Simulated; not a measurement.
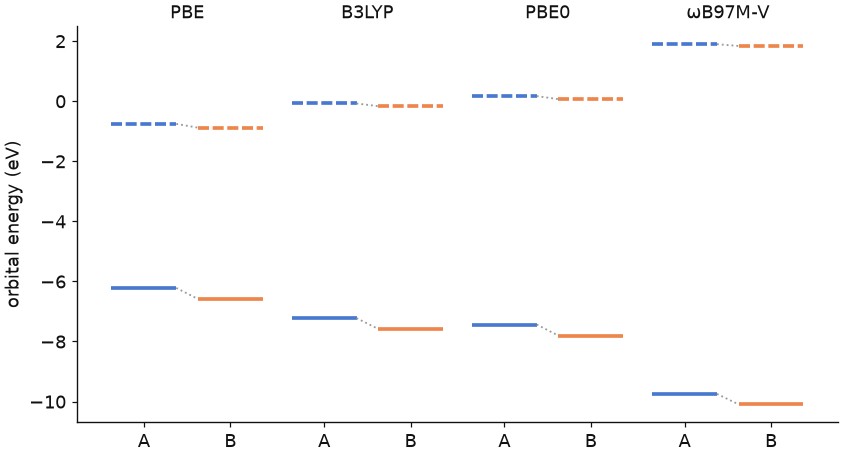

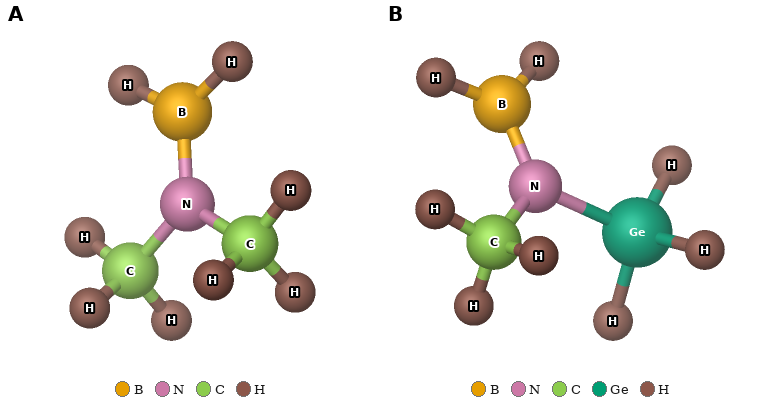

One change: A, C₂H₈BN (SMILES BN(C)C), becomes B, CH₈BGeN (SMILES B[N](C)[GeH3]). CH₃ on N is replaced by GeH₃. HOMO (solid) and LUMO (dashed) computed in def2-TZVPP at PBE0-D4/def2-TZVP geometries, both minima by their frequencies, gas phase. Empty levels above zero depend strongly on the basis.

Q: What does the change do to HOMO and LUMO?

A: PBE: the HOMO falls by 0.37 eV, the LUMO falls by 0.13 eV, and the separation goes from 5.46 to 5.70 eV. B3LYP: the HOMO falls by 0.36 eV, the LUMO falls by 0.09 eV, and the separation goes from 7.15 to 7.41 eV. PBE0: the HOMO falls by 0.37 eV, the LUMO falls by 0.10 eV, and the separation goes from 7.60 to 7.87 eV. ωB97M-V: the HOMO falls by 0.35 eV, the LUMO falls by 0.06 eV, and the separation goes from 11.64 to 11.93 eV.

Q: Do the functionals agree on the effect?

A: They agree on the direction for both levels; the HOMO shift lies between −0.37 and −0.35 eV and the LUMO shift between −0.13 and −0.06 eV, while the separations themselves differ by up to 6.2 eV between functionals.
